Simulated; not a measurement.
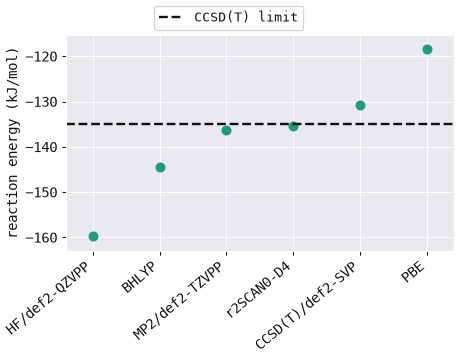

Electronic reaction energy of CH₆FNSi (NC[SiH2]F) + SiH₃O₂F (O[SiH](O)F) → Si₂H₄O₂F₂ (O[SiH](F)O[SiH2]F) + CH₅N (CN) (SMILES in brackets) at several levels (functionals in def2-TZVPP unless a basis is named), isolated molecules at PBE0-D4 triple-zeta geometries, minima by their frequencies, no zero-point or thermal terms. The line is frozen-core CCSD(T) at the basis limit (MP2 extrapolated from triple and quadruple zeta, plus CCSD(T) less MP2 in a smaller set). No dispersion term is added to BHLYP and PBE. The distance of MP2/def2-TZVPP and CCSD(T)/def2-SVP to the limit includes basis error.

Question: What range do the values span, the line included?

Answer: From −159.8 kJ/mol (HF/def2-QZVPP) to −118.5 kJ/mol (PBE).

Question: Give the values.

Answer:
```csv
level,kJ/mol,less CCSD(T) limit
HF/def2-QZVPP,−159.8,−24.7
BHLYP,−144.5,−9.5
MP2/def2-TZVPP,−136.2,−1.1
r2SCAN0-D4,−135.3,−0.3
CCSD(T)/def2-SVP,−130.8,4.2
PBE,−118.5,16.6
CCSD(T) limit,−135.1,0.0
```

Note: one conformer of each flexible molecule.
